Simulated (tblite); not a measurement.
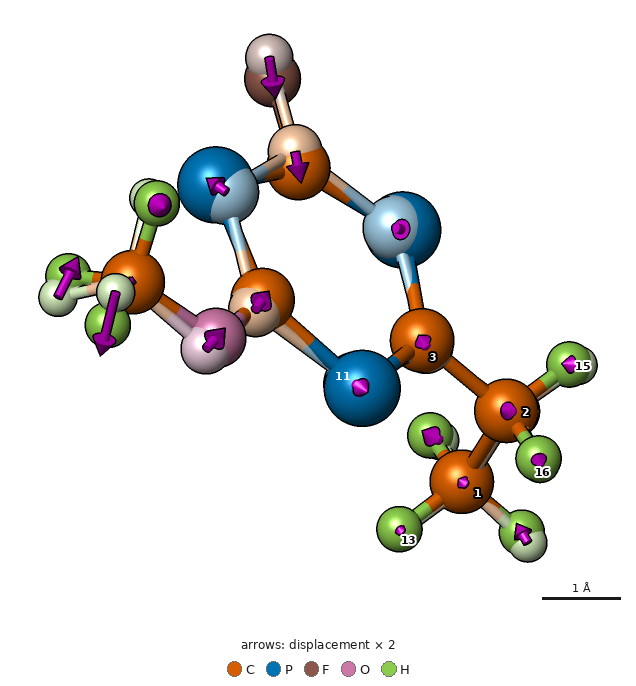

This is a relaxation of C$_{6}$H$_{8}$FOP$_{3}$. The starting structure is drawn faded, the final one solid; purple arrows show the displacements, 2 times their true length. The two geometries are superimposed by the best rigid fit.

Style: ball-and-stick. Shown from a free direction.

Theory: GFN2-xTB geometry optimisation, gas phase in tblite 0.8.0. 

**Which element moves most?**

Hydrogen: up to 0.48 Å, against 0.30 Å for fluorine.

**What happened in the run?**

The largest move after the best rigid fit is that of an H atom, 0.48 Å. By element the largest moves are H 0.48 Å, F 0.30 Å, O 0.23 Å, C 0.22 Å, P 0.18 Å. Near-neighbour distances that change, for instance: C–H 1.126 → 1.093 Å, C–O 1.386 → 1.402 Å, C–P 1.744 → 1.760 Å, C–C 1.515 → 1.528 Å. Bond angles that change, for instance: P–C–P 119.9° → 139.0°, C–P–C 120.7° → 102.1°, P–C–P 117.8° → 134.9°. Among other motions, torsion angles change about C–O by about 25°. The energy falls by 1.923 eV in 70 geometry steps.

The GFN2-xTB geometry optimisation behind this (19 atoms in its input) took 0.68 s on one thread of Arm Neoverse V2, with a peak memory of 0.18 GiB. The host was shared with other jobs.
